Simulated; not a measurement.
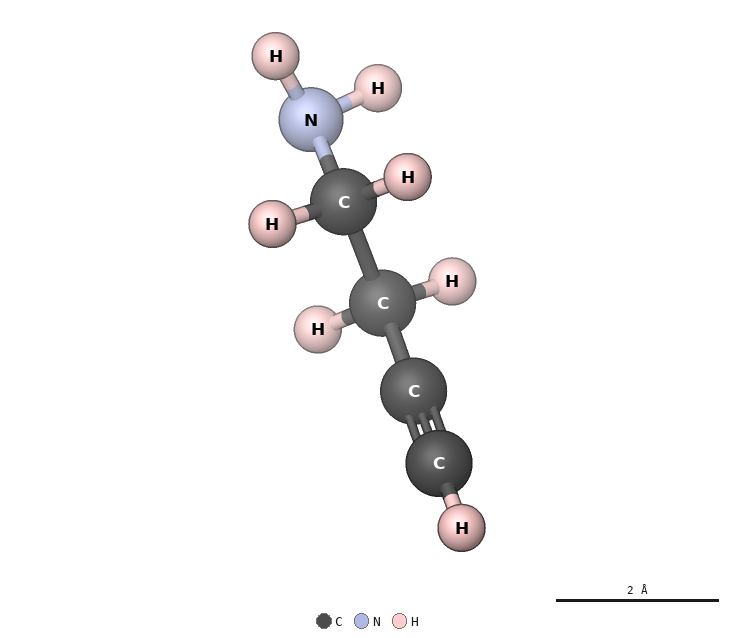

Atoms fade into the background with distance from the viewer. The computed structure is the end point of a PBE-D4/def2-SVP optimisation. No frequency run is at hand to confirm it as a minimum. Masses are those of the most abundant isotopes; constants are for the rigid equilibrium geometry.

**Classify the rotor and give the rotational constants (cm⁻¹).**

An asymmetric top (C1): A = 0.838, B = 0.0743, C = 0.0705 cm⁻¹. Ray's parameter κ is −0.99, close to the prolate limit.

Time and hardware: the calculation behind this (12 atoms in its input) took 12 s (wall time) on 4 threads of Arm Neoverse N1. The host was shared, and the program was a development build.
